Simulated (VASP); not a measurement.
# S on Cd(0001): which site?, part 3 of 8

Which site of Cd(0001) does S prefer, and what does it do to the work function?

VASP 6.6.1, plane waves and PAW; the level of theory is named at each step.

So far. Step 3 (The bulk reference, job self-consistent run, k-mesh …): The run ends at a pressure of 0.95 GPa. Step 4 (Surface relaxation): The run ended after 11 ionic steps, 0.018 eV below its first step, once the forces on the free atoms met EDIFFG = -0.03.

### 5. Potential and states of the slab

Level of this step: RPBE; plane waves and PAW (Cd) (VASP).

A static run writes the electrostatic potential without exchange and correlation (LVHAR), which is flat in the vacuum and gives the level to count from. The dipole correction cancels the field that unlike faces would set up across the vacuum.

Input file INCAR:

```
SYSTEM = Cd
PREC = Normal
ENCUT = 320
EDIFF = 1E-06
NELM = 120
ISMEAR = 1
SIGMA = 0.15
LREAL = .FALSE.
ALGO = Fast
GGA = RP
NBANDS = 89
LORBIT = 11
LWAVE = .FALSE.
LCHARG = .FALSE.
KPAR = 4
IDIPOL = 3
LDIPOL = .TRUE.
DIPOL = 0.5 0.5 0.502
LVHAR = .TRUE.
LVACPOTAV = .TRUE.
NEDOS = 1500
```

Input file POSCAR:

```
Cd
1.0
    6.1193625834      0.0000000000      0.0000000000
    3.0596812917      5.2995234522      0.0000000000
    0.0000000000      0.0000000000     20.8655268963
Cd
12
Selective dynamics
Direct
    0.0000000000      0.0000000000      0.3594445500  F F F
    0.5000000000      0.0000000000      0.3594445500  F F F
    0.0000000000      0.5000000000      0.3594445500  F F F
    0.5000000000      0.5000000000      0.3594445500  F F F
    0.8333333300      0.3333333300      0.5016713436  T T T
    0.3333333300      0.3333333300      0.5016713436  T T T
    0.8333333300      0.8333333300      0.5016713436  T T T
    0.3333333300      0.8333333300      0.5016713436  T T T
    0.0000000000      0.0000000000      0.6461359964  T T T
    0.5000000000      0.0000000000      0.6461359964  T T T
    0.0000000000      0.5000000000      0.6461359964  T T T
    0.5000000000      0.5000000000      0.6461359964  T T T
```

Input file KPOINTS:

```
Automatic mesh
0
Gamma
6 6 1
0 0 0
```

Potentials, in the order of the species: Cd (PBE family, release 64).

Launch:

```console
> mpirun -np 4 vasp_std
```

The log of the run:

```text
[... set-up lines as in an earlier step ...]
 entering main loop
       N       E                     dE             d eps       ncg     rms          rms(c)
DAV:   1     0.719026325137E+03    0.71903E+03   -0.54670E+04  1534   0.951E+02
DAV:   2     0.201295457418E+02   -0.69890E+03   -0.68021E+03  1351   0.302E+02
DAV:   3    -0.365922707675E+01   -0.23789E+02   -0.23527E+02  1393   0.566E+01
DAV:   4    -0.382697618829E+01   -0.16775E+00   -0.16754E+00  1314   0.399E+00
DAV:   5    -0.382999051011E+01   -0.30143E-02   -0.30142E-02  1444   0.398E-01    0.896E+00
RMM:   6    -0.364120052623E+01    0.18879E+00   -0.80101E-01  1258   0.390E+00    0.713E+00
RMM:   7    -0.368095752772E+01   -0.39757E-01   -0.36236E-01  1298   0.221E+00    0.169E+00
RMM:   8    -0.369446029095E+01   -0.13503E-01   -0.73507E-02  1389   0.143E+00    0.443E-01
RMM:   9    -0.367544711437E+01    0.19013E-01   -0.53439E-03  1411   0.213E-01    0.179E-01
RMM:  10    -0.367637034351E+01   -0.92323E-03   -0.11365E-03  1384   0.124E-01    0.973E-02
RMM:  11    -0.367674212299E+01   -0.37178E-03   -0.60445E-04  1389   0.109E-01    0.228E-02
RMM:  12    -0.367677987435E+01   -0.37751E-04   -0.52296E-05  1402   0.257E-02    0.815E-03
RMM:  13    -0.367682402806E+01   -0.44154E-04   -0.22792E-05  1280   0.157E-02    0.610E-03
RMM:  14    -0.367684344827E+01   -0.19420E-04   -0.48969E-06   973   0.744E-03    0.305E-03
RMM:  15    -0.367685882232E+01   -0.15374E-04   -0.28448E-06   950   0.400E-03    0.210E-03
RMM:  16    -0.367686302890E+01   -0.42066E-05   -0.95192E-07   855   0.214E-03    0.200E-03
RMM:  17    -0.367686336271E+01   -0.33381E-06   -0.44784E-07   636   0.121E-03
 -----------------------------------------------------------------------------
|                                                                             |
|           W    W    AA    RRRRR   N    N  II  N    N   GGGG   !!!           |
|           W    W   A  A   R    R  NN   N  II  NN   N  G    G  !!!           |
|           W    W  A    A  R    R  N N  N  II  N N  N  G       !!!           |
|           W WW W  AAAAAA  RRRRR   N  N N  II  N  N N  G  GGG   !            |
|           WW  WW  A    A  R   R   N   NN  II  N   NN  G    G                |
|           W    W  A    A  R    R  N    N  II  N    N   GGGG   !!!           |
|                                                                             |
|     Did not find any points to average over, which means that no vacuum     |
|     field-free region was found. Please increase the size of  your cell     |
|     in the dimension of the dipole correction to obtain accurate            |
|     workfunction values.                                                    |
|                                                                             |
 -----------------------------------------------------------------------------

   1 F= -.36768634E+01 E0= -.36692778E+01  d E =-.227567E-01
```

It took 60 s on 4 MPI ranks of AMD EPYC 7R43, shared host; peak memory 1.2 GiB; 3.9 min of CPU time.

From OUTCAR (step 5):

```text
   NELECT =     144.0000    total number of electrons

 dipolmoment           0.000000      0.000000     -0.004055 electrons x Angstroem

 E-fermi :  -1.2229

 k-point     1 :       0.0000    0.0000    0.0000
  band No.  band energies     occupation
    ...
     69      -2.3432      2.00000
     70      -2.3432      2.00000
     71      -1.9142      2.00000
     72      -1.9142      2.00000
     73      -1.9142      2.00000
     74      -0.9379     -0.02177
     75      -0.9378     -0.02176
     76      -0.9378     -0.02176
     77      -0.0951     -0.00000
     78      -0.0951     -0.00000
    ...

  Total       -1.9762284     -1.9762284      0.1822221      0.0000000      0.0000000     -0.0000000
  in kB       -4.6792404     -4.6792404      0.4314587      0.0000000      0.0000000     -0.0000000
  external PRESSURE =      -2.9756740 kB  Pullay stress =       0.0000000 kB

 POSITION                                       TOTAL-FORCE (eV/Angst)
 -----------------------------------------------------------------------------------
      0.00000      0.00000      7.50000         0.000000      0.000000     -0.041824
      3.05968      0.00000      7.50000        -0.000000     -0.000000     -0.041824
      1.52984      2.64976      7.50000         0.000000      0.000000     -0.041824
      4.58952      2.64976      7.50000        -0.000000     -0.000000     -0.041824
      6.11936      1.76651     10.46764         0.000000      0.000000      0.029921
      3.05968      1.76651     10.46764         0.000000      0.000000      0.029921
      7.64920      4.41627     10.46764        -0.000000      0.000000      0.029921
      4.58952      4.41627     10.46764        -0.000000     -0.000000      0.029921
      0.00000      0.00000     13.48197         0.000000     -0.000000      0.011903
      3.05968      0.00000     13.48197        -0.000000      0.000000      0.011903
      1.52984      2.64976     13.48197         0.000000     -0.000000      0.011903
      4.58952      2.64976     13.48197         0.000000      0.000000      0.011903
 -----------------------------------------------------------------------------------
    total drift:                                0.000041      0.000023      0.032766

  FREE ENERGIE OF THE ION-ELECTRON SYSTEM (eV)
  ---------------------------------------------------
  free  energy   TOTEN  =        -3.6768633627 eV

  energy  without entropy=       -3.6541066717  energy(sigma->0) =       -3.66927780

 vacuum level on the upper side and lower side of the slab         2.558         2.581

[... 7 parts as in an earlier step ...]

[... 10 further parts left out ...]
```

Numbers from this step:

```yaml
electronic_cycles: 17
dipole_moment: 0, 0, -0.004055 e·Å
vacuum_levels: 2.575, 2.597 eV
work_functions_of_the_upper_and_lower_face: 3.797, 3.820 eV
```

Zero at the Fermi level. The planar average of the electrostatic potential by height:

```
height (Å)  planar average of the electrostatic potential (eV)
         0                                                3.81
         2                                                3.82
         4                                                3.81
         6                                                2.72
         8                                               -4.32
        10                                               -4.44
        12                                                1.93
        14                                               -4.09
        16                                                3.70
        18                                                3.80
        20                                                3.80
```

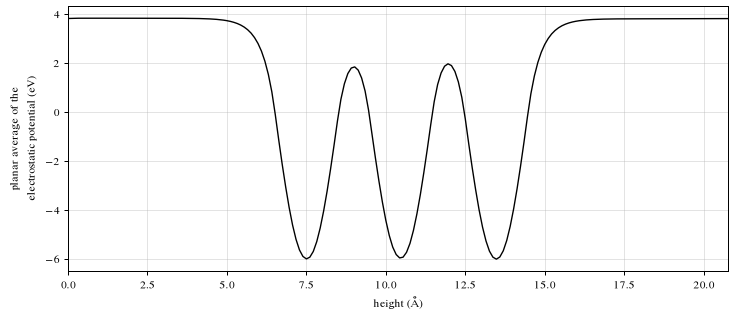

Planar average of the electrostatic potential against height.

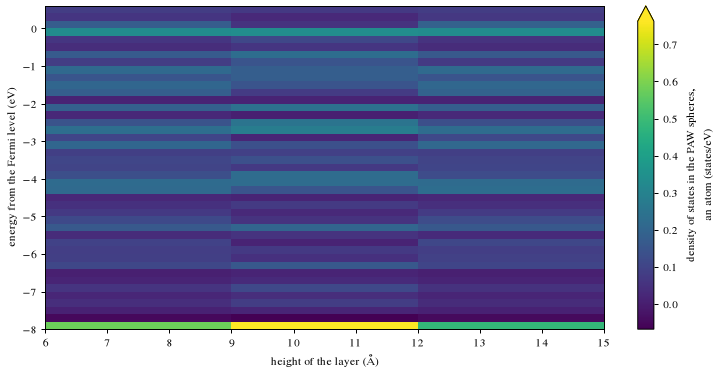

Density of states in the PAW spheres, an atom over height of the layer and energy from the Fermi level.

The map of layer states is cut here 0.5 eV above the Fermi level, so it leaves out the states above that.

The vacuum level lies 3.80 eV above the Fermi level at the upper face; both faces agree, as the slab has next to no dipole.

The program found no field-free point at its default tolerance, and its printed vacuum level lies off the flat part of the planar average, by -0.02 eV at the upper face; the levels here are read from the flat part.

On this mesh the fine structure of the density of states is sampling noise, and high empty states may be cut by the number of bands.

### 6. Relaxing the atoms

This step: RPBE; plane waves and PAW (S) (VASP 6.6.1).

System of this step: S8. The cell holds 8 atoms: 8 S. Cell: a = 14.000 Å, b = 14.500 Å, c = 11.000 Å, α = 90.0°, β = 90.0°, γ = 90.0°. Vacuum lies along a, b and c.

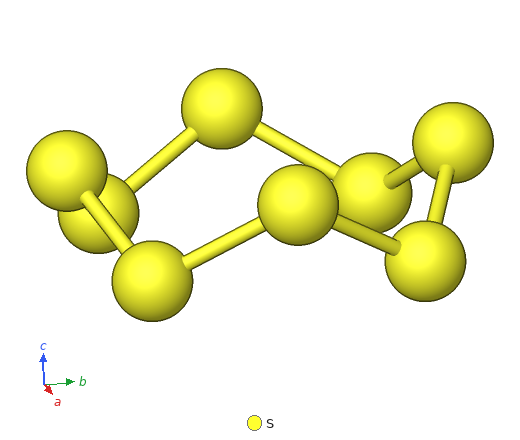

The cell of this step (sulfur yellow).

The reference for S is the S8 molecule, relaxed in a box at the cutoff of the large cell.

Input file INCAR:

```
SYSTEM = S
PREC = Normal
ENCUT = 320
EDIFF = 1E-05
NELM = 120
ISMEAR = 0
SIGMA = 0.01
LREAL = .FALSE.
ALGO = Fast
GGA = RP
NBANDS = 32
LORBIT = 11
LWAVE = .FALSE.
LCHARG = .FALSE.
NCORE = 4
IBRION = 2
NSW = 30
ISIF = 2
EDIFFG = -0.03
POTIM = 0.4
MAXMIX = 40
ISYM = 0
```

Input file POSCAR:

```
S
1.0
   14.0000000000      0.0000000000      0.0000000000
    0.0000000000     14.5000000000      0.0000000000
    0.0000000000      0.0000000000     11.0000000000
S
8
Direct
    0.6692857100      0.5000000000      0.5454545500
    0.6197030800      0.6155753800      0.4545454500
    0.5000000000      0.6634482800      0.5454545500
    0.3802969200      0.6155753800      0.4545454500
    0.3307142900      0.5000000000      0.5454545500
    0.3802969200      0.3844246200      0.4545454500
    0.5000000000      0.3365517200      0.5454545500
    0.6197030800      0.3844246200      0.4545454500
```

Input file KPOINTS:

```
Automatic mesh
0
Gamma
1 1 1
0 0 0
```

Potentials, in the order of the species: S (PBE family, release 64).

Launch:

```console
> mpirun -np 4 vasp_gam
```

The log of the run:

```text
[banner, memory and clock lines left out]
running    4 mpi-ranks, on    1 nodes
 distrk:  each k-point on    4 cores,    1 groups
 distr:  one band on    4 cores,    1 groups

 POSCAR found type information on POSCAR S
 POSCAR found :  1 types and       8 ions
 [... a notice as in an earlier step ...]

 LDA part: xc-table for (Slater+PW92), standard interpolation
 POSCAR, INCAR and KPOINTS ok, starting setup
 FFT: planning ... GRIDC
 FFT: planning ... GRID_SOFT
 FFT: planning ... GRID
 WAVECAR not read
 entering main loop
       N       E                     dE             d eps       ncg     rms          rms(c)
DAV:   1     0.383633780283E+03    0.38363E+03   -0.10754E+04    80   0.657E+02
DAV:   2     0.758906232218E+02   -0.30774E+03   -0.29219E+03   112   0.125E+02
DAV:   3    -0.259102688792E+02   -0.10180E+03   -0.10152E+03    88   0.882E+01
DAV:   4    -0.315530678548E+02   -0.56428E+01   -0.55754E+01    80   0.279E+01
DAV:   5    -0.316532912746E+02   -0.10022E+00   -0.10001E+00    88   0.407E+00    0.315E+01
RMM:   6    -0.314183383992E+02    0.23495E+00   -0.10744E-01    64   0.155E+00    0.188E+01
RMM:   7    -0.313085101150E+02    0.10983E+00   -0.33642E-01    64   0.254E+00    0.458E-01
RMM:   8    -0.313136678806E+02   -0.51578E-02   -0.41667E-02    68   0.101E+00    0.456E-01
RMM:   9    -0.313170643014E+02   -0.33964E-02   -0.95646E-03    68   0.437E-01    0.834E-02
RMM:  10    -0.313180511887E+02   -0.98689E-03   -0.20068E-03    77   0.218E-01    0.206E-01
RMM:  11    -0.313193252579E+02   -0.12741E-02   -0.47057E-04    64   0.848E-02    0.321E-02
RMM:  12    -0.313198887051E+02   -0.56345E-03   -0.17925E-04    58   0.515E-02    0.320E-02
RMM:  13    -0.313208915213E+02   -0.10028E-02   -0.28787E-04    57   0.549E-02    0.512E-02
RMM:  14    -0.313209067656E+02   -0.15244E-04   -0.40665E-05    50   0.239E-02    0.588E-02
RMM:  15    -0.313214453252E+02   -0.53856E-03   -0.61552E-05    52   0.218E-02    0.864E-03
RMM:  16    -0.313215193105E+02   -0.73985E-04   -0.32656E-05    49   0.140E-02    0.293E-03
RMM:  17    -0.313216815044E+02   -0.16219E-03   -0.11099E-05    36   0.103E-02    0.193E-03
RMM:  18    -0.313217333100E+02   -0.51806E-04   -0.58147E-06    34   0.678E-03    0.455E-03
RMM:  19    -0.313217529383E+02   -0.19628E-04   -0.24720E-06    28   0.472E-03    0.305E-03
RMM:  20    -0.313217661009E+02   -0.13163E-04   -0.14325E-06    23   0.403E-03    0.640E-04
RMM:  21    -0.313217693946E+02   -0.32937E-05   -0.54723E-07    21   0.352E-03
   1 F= -.31321769E+02 E0= -.31321769E+02  d E =-.313218E+02
 curvature:   0.00 expect dE= 0.000E+00 dE for cont linesearch  0.000E+00
 trial: gam= 0.00000 g(F)=  0.143E-01 g(S)=  0.000E+00 ort = 0.000E+00 (trialstep = 0.100E+01)
 search vector abs. value=  0.143E-01
 bond charge predicted
       N       E                     dE             d eps       ncg     rms          rms(c)
DAV:   1    -0.313290561410E+02   -0.72900E-02   -0.56070E-01    80   0.308E+00    0.516E-01
RMM:   2    -0.313238764201E+02    0.51797E-02   -0.32392E-02    64   0.894E-01    0.239E-01
RMM:   3    -0.313309179128E+02   -0.70415E-02   -0.10676E-02    64   0.513E-01    0.203E-01
RMM:   4    -0.313313986855E+02   -0.48077E-03   -0.30349E-03    72   0.254E-01    0.179E-01
RMM:   5    -0.313310145496E+02    0.38414E-03   -0.64282E-04    64   0.113E-01    0.714E-02
RMM:   6    -0.313315301102E+02   -0.51556E-03   -0.19272E-04    64   0.630E-02    0.327E-02
RMM:   7    -0.313316108165E+02   -0.80706E-04   -0.78611E-05    62   0.377E-02    0.251E-02
RMM:   8    -0.313316044656E+02    0.63509E-05   -0.17427E-05    40   0.184E-02
   2 F= -.31331604E+02 E0= -.31331604E+02  d E =-.983507E-02
[...]
3 F= -.31333276E+02 E0= -.31333276E+02  d E =-.115066E-01
[...]
4 F= -.31338360E+02 E0= -.31338360E+02  d E =-.508407E-02
 trial-energy change:   -0.005084  1 .order   -0.005121   -0.006263   -0.003978
 step:   3.0623(harm=  3.0623)  dis= 0.01832  next Energy=   -31.341858 (dE=-0.858E-02)
 bond charge predicted
       N       E                     dE             d eps       ncg     rms          rms(c)
DAV:   1    -0.313347498341E+02    0.36022E-02   -0.13192E+00    64   0.453E+00    0.669E-01
RMM:   2    -0.313399939746E+02   -0.52441E-02   -0.61695E-02    64   0.127E+00    0.283E-01
RMM:   3    -0.313413281666E+02   -0.13342E-02   -0.14011E-02    66   0.626E-01    0.141E-01
RMM:   4    -0.313417440193E+02   -0.41585E-03   -0.40706E-03    81   0.292E-01    0.249E-01
RMM:   5    -0.313417583700E+02   -0.14351E-04   -0.22488E-04    68   0.717E-02    0.256E-01
RMM:   6    -0.313417615607E+02   -0.31907E-05   -0.30559E-05    46   0.268E-02
   5 F= -.31341762E+02 E0= -.31341762E+02  d E =-.848556E-02
 curvature:  -2.10 expect dE=-0.156E-04 dE for cont linesearch -0.647E-05
 trial: gam=-0.00441 g(F)=  0.744E-05 g(S)=  0.000E+00 ort = 0.154E-03 (trialstep = 0.151E+01)
 search vector abs. value=  0.623E-05
 reached required accuracy - stopping structural energy minimisation
```

Elapsed: 28 s, on 4 MPI ranks; peak memory 0.73 GiB.

OUTCAR, selected parts (step 6):

```text
   k-points           NKPTS =      1   k-points in BZ     NKDIM =      1   number of bands    NBANDS=     32

   ENCUT  =  320.0 eV  23.52 Ry    4.85 a.u.  20.42 21.15 16.04*2*pi/ulx,y,z

   NELECT =      48.0000    total number of electrons

 E-fermi :  -5.6417

 k-point     1 :       0.0000    0.0000    0.0000
  band No.  band energies     occupation
    ...
     20      -6.1029      2.00000
     21      -6.1026      2.00000
     22      -5.8748      2.00000
     23      -5.8748      2.00000
     24      -5.6950      2.00000
     25      -2.4565      0.00000
     26      -2.4563      0.00000
     27      -2.0810      0.00000
     28      -1.1776      0.00000
     29      -1.1771      0.00000
    ...

  Total       -0.2495337     -0.2587289     -0.3168907      0.0003513     -0.0002976     -0.0001157
  in kB       -0.1790404     -0.1856380     -0.2273691      0.0002521     -0.0002135     -0.0000830
  external PRESSURE =      -0.1973491 kB  Pullay stress =       0.0000000 kB

 POSITION                                       TOTAL-FORCE (eV/Angst)
 -----------------------------------------------------------------------------------
      9.39298      7.25001      5.98383         0.002222     -0.000015     -0.004372
      8.69196      8.94214      5.01601         0.001821      0.001551      0.004327
      7.00000      9.64295      5.98412         0.000012      0.002306     -0.004274
      5.30803      8.94213      5.01602        -0.001820      0.001650      0.004293
      4.60702      7.25001      5.98384        -0.002215     -0.000076     -0.004397
      5.30805      5.55786      5.01603        -0.001914     -0.001517      0.004322
      7.00001      4.85705      5.98413        -0.000080     -0.002347     -0.004157
      8.69196      5.55786      5.01603         0.001973     -0.001553      0.004258
 -----------------------------------------------------------------------------------
    total drift:                                0.000012     -0.000006      0.003738

  FREE ENERGIE OF THE ION-ELECTRON SYSTEM (eV)
  ---------------------------------------------------
  free  energy   TOTEN  =       -31.3417615607 eV

  energy  without entropy=      -31.3417615607  energy(sigma->0) =      -31.34176156

[... 1 part as in an earlier step ...]

[... 7 further parts left out ...]
```

The steps of the relaxation:

```
step  energy less that of the first step (eV)  largest force (eV/Å)
   1                                   0.0000                0.2159
   2                                  -0.0098                0.1140
   3                                  -0.0115                0.1346
   4                                  -0.0166                0.0837
   5                                  -0.0200                0.0050
```

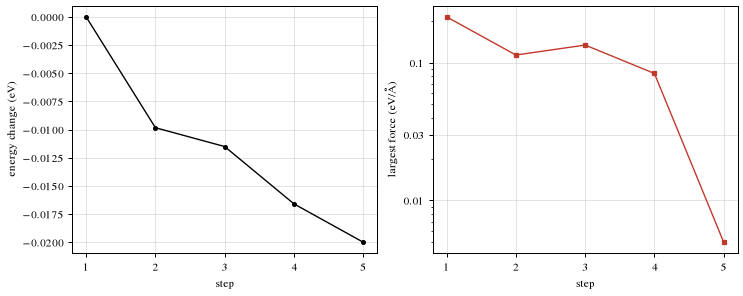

Energy and largest force along the relaxation.

The atoms that moved most (Å):

```
atom      dx      dy      dz  length
  S1   0.023   0.000  -0.016   0.028
  S5  -0.023   0.000  -0.016   0.028
  S8   0.016  -0.016   0.016   0.028
  S4  -0.016   0.016   0.016   0.028
  S6  -0.016  -0.016   0.016   0.028
  S2   0.016   0.016   0.016   0.028
  S3   0.000   0.023  -0.016   0.028
  S7   0.000  -0.023  -0.016   0.028
```

Final coordinates:

```cif
data_structure
_symmetry_space_group_name_H-M 'P 1'
_symmetry_Int_Tables_number 1
_cell_length_a 14.0000
_cell_length_b 14.5000
_cell_length_c 11.0000
_cell_angle_alpha 90.000
_cell_angle_beta 90.000
_cell_angle_gamma 90.000
_cell_volume 2233.00
loop_
_atom_site_label
_atom_site_type_symbol
_atom_site_fract_x
_atom_site_fract_y
_atom_site_fract_z
_atom_site_occupancy
S1 S 0.67093 0.50000 0.54398 1
S2 S 0.62085 0.61670 0.45600 1
S3 S 0.50000 0.66503 0.54401 1
S4 S 0.37914 0.61670 0.45600 1
S5 S 0.32907 0.50000 0.54399 1
S6 S 0.37915 0.38330 0.45600 1
S7 S 0.50000 0.33497 0.54401 1
S8 S 0.62085 0.38330 0.45600 1
```

This step gave:

| Property | Result |
| --- | --- |
| electronic cycles | 49 |
| electrons | 48 |
| free energy (TOTEN) | -31.34 eV |
| gap between the highest filled and lowest empty level | 3.239 eV |

The run ended after 5 ionic steps, 0.020 eV below its first step, once the forces on the free atoms met EDIFFG = -0.03.

Energy at zero smearing: -31.34176 eV.

(Continued in part 4 of 8.)

[Lines on the potential files, build, host, timing and source positions are cut from VASP's logs without a mark.]

[Logs are printed without paths, hosts, clocks, repeated set-up lines and the standing remarks that a program may print on its own settings, such as how far it seeks lower states.]

[Hosts, paths, dates, database ids (printed as entryN), source tags and the programs' standing remarks are cut or masked in the printed files.]

[Runs that stopped without an error message from VASP are left out.]

[In band tables of VASP the shares of atoms and orbitals are scaled to a sum of 1 inside the atoms' spheres.]
